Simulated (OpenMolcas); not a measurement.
**WCl4O (SMILES [O]=[W]([Cl])([Cl])([Cl])[Cl]) at HF/ANO-RCC-VDZP (DKH1, RICD fitting)**

What is the vertical ionisation energy of WCl4O at HF/ANO-RCC-VDZP (DKH1, RICD fitting)? 

The results are computed with OpenMolcas 26.06.

**1. The structure to begin with**

WCl4O: 6 atoms, total charge 0, spin state singlet. As SMILES, `[O]=[W]([Cl])([Cl])([Cl])[Cl]`. The shape comes from GFN2-xTB, which is rough for such elements, and wasn't checked as a minimum.

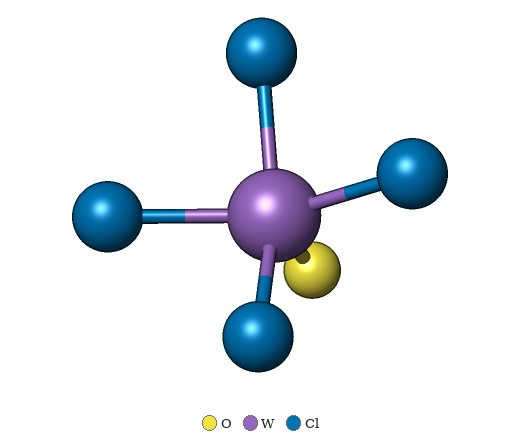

The structure, seen from a chosen angle (oxygen yellow, tungsten purple, chlorine blue).

**2. The energy at HF/ANO-RCC-VDZP (DKH1, RICD fitting)**

The input, job.inp:

```
* Cl4OW Hartree-Fock
>>> EXPORT MOLCAS_PRINT=2

&gateway
 coord
 6
 bohr
 O     -3.33357137    -0.34483722    -0.67655975
 W     -0.25450831    -0.02630499    -0.05147614
 Cl     0.70430093    -3.08053704     2.79099321
 Cl     1.78152041    -2.49326685    -2.89842414
 Cl     1.10516853     3.26714750    -2.42381942
 Cl    -0.00291018     2.67781751     3.25928624
 basis
 ANO-RCC-VDZP
 group
 NoSym
 ricd

&seward
 relativistic
 R01O00
 expert

&scf
 prorbitals
 1 1
```

Run with:

```sh
$ export MOLCAS_MEM=1860
$ pymolcas job.inp > job.log
```

The program printed:

```text
--- Start Module: gateway ---
[...]
--- Stop Module: gateway /rc=_RC_ALL_IS_WELL_ ---
[...]
--- Start Module: seward ---
[...]
 ###    WARNING:  EXPERT option is ON!                                       ###
 ###############################################################################
               SEWARD will generate:
[...]
      Basis functions          154
--- Stop Module: seward /rc=_RC_ALL_IS_WELL_ ---
[...]
--- Start Module: scf ---
[...]
       Convergence after  15 Iterations
[...]
::    Total SCF energy                             -18282.8703664858
[...]
      Total spin, S                                     0.0000000000
[...]
      Total electronic charge=  150.000000
      Total            charge=   -0.000000
[...]
      Dipole Moment (debye):
      Origin of the operator (angstrom)=    0.0395    0.0041    0.0080
                   X=  8.6811E-01               Y=  9.1016E-02               Z=  1.7589E-01           Total=  8.9041E-01
      Quadrupole Moment (debye*angstrom):
[...]
--- Stop Module: scf /rc=_RC_ALL_IS_WELL_ ---
[...]
```

It took 72 s on 1 thread of Arm Neoverse V1, shared host; peak memory 0.6 GiB.

**3. The doublet cation, same level**

The input, job.inp:

```
* Cl4OW Hartree-Fock
>>> EXPORT MOLCAS_PRINT=2
&GATEWAY
COORD
6
bohr
O     -3.33357137    -0.34483722    -0.67655975
W     -0.25450831    -0.02630499    -0.05147614
Cl     0.70430093    -3.08053704     2.79099321
Cl     1.78152041    -2.49326685    -2.89842414
Cl     1.10516853     3.26714750    -2.42381942
Cl    -0.00291018     2.67781751     3.25928624
BASIS=ANO-RCC-VDZP
GROUP=NoSym
RICD
&SEWARD
RELATIVISTIC=R01O00
EXPERT
&SCF
UHF
CHARGE=1
SPIN=2
PRORBITALS=1 1
```

Run with:

```sh
$ export MOLCAS_MEM=1860
$ pymolcas job.inp > job.log
```

The program printed:

```text
--- Start Module: gateway ---
[...]
--- Stop Module: gateway /rc=_RC_ALL_IS_WELL_ ---
[...]
--- Start Module: seward ---
[...]
 ###    WARNING:  EXPERT option is ON!                                       ###
 ###############################################################################
               SEWARD will generate:
[...]
      Basis functions          154
--- Stop Module: seward /rc=_RC_ALL_IS_WELL_ ---
[...]
--- Start Module: scf ---
[...]
       Convergence after  49 Iterations
[...]
::    Total SCF energy                             -18282.4483423577
[...]
      Total spin, S                                     0.5431429327
[...]
      Total electronic charge=  149.000000
      Total            charge=    1.000000
[...]
      Dipole Moment (debye):
      Origin of the operator (angstrom)=    0.0395    0.0041    0.0080
                   X=  2.1297E+00               Y=  2.2191E-01               Z=  4.3314E-01           Total=  2.1846E+00
      Center of Charge (angstrom)
[...]
--- Stop Module: scf /rc=_RC_ALL_IS_WELL_ ---
[...]
```

Run time: 3.3 min. Hardware: 1 thread of Arm Neoverse V1, shared host; peak memory 0.6 GiB.

**4. Summary of results**

Level: HF/ANO-RCC-VDZP (DKH1, RICD fitting).

```
                                          quantity            value
                       singlet WCl4O: total energy  -18282.87037 Eh
                      singlet WCl4O: dipole moment           0.89 D
                        singlet WCl4O: HOMO energy        -12.24 eV
                        singlet WCl4O: LUMO energy         -2.23 eV
                      singlet WCl4O: HOMO–LUMO gap         10.01 eV
                      doublet cation: total energy  -18282.44834 Eh
doublet cation: HOMO energy (highest over α and β)        -15.97 eV
 doublet cation: LUMO energy (lowest over α and β)        -10.72 eV
                              doublet cation: ⟨S²⟩            0.838
vertical ionisation energy (to the doublet cation)        11.484 eV
```

Removing an electron at fixed nuclei costs 11.48 eV (1108 kJ/mol). −ε(HOMO) before ionisation, 12.24 eV, is 0.76 eV above this ionisation energy. Mulliken charges (singlet WCl4O) run from -0.52 on O1 to +1.30 on W2.
